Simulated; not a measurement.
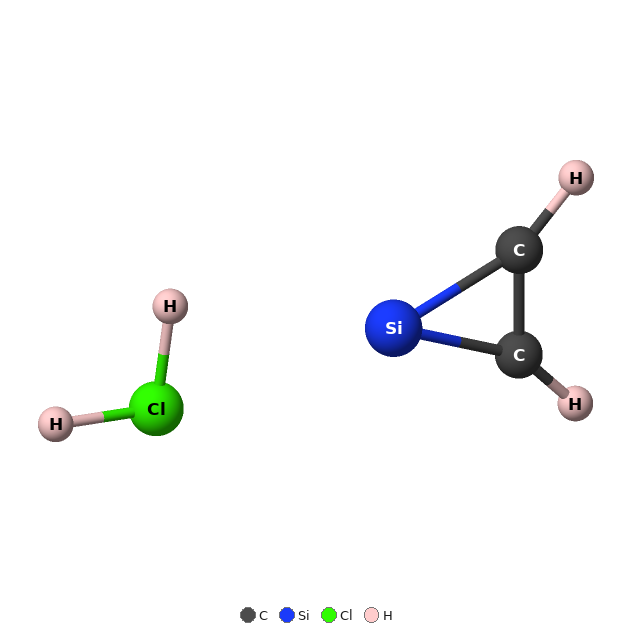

State: charge +1, singlet. Computed geometry: PBE0-D4/def2-TZVP optimisation. No frequency run is at hand to confirm it as a minimum. Level of theory: RKS PBE0-D4/def2-TZVPP.

Computed properties:

The species is C₂H₄ClSi⁺.
- HOMO energy (Kohn–Sham orbital): −11.42 eV
- LUMO energy (Kohn–Sham orbital): −6.94 eV
- HOMO–LUMO gap: 4.48 eV
- dispersion correction: −11.1 kJ/mol

Run time: the PBE0-D4/def2-TZVPP run behind this (8 atoms in its input) took 2.9 s (wall time) on 2 threads of Intel Xeon Platinum 8488C. The host was shared, so the time is rough. The program was a development build.
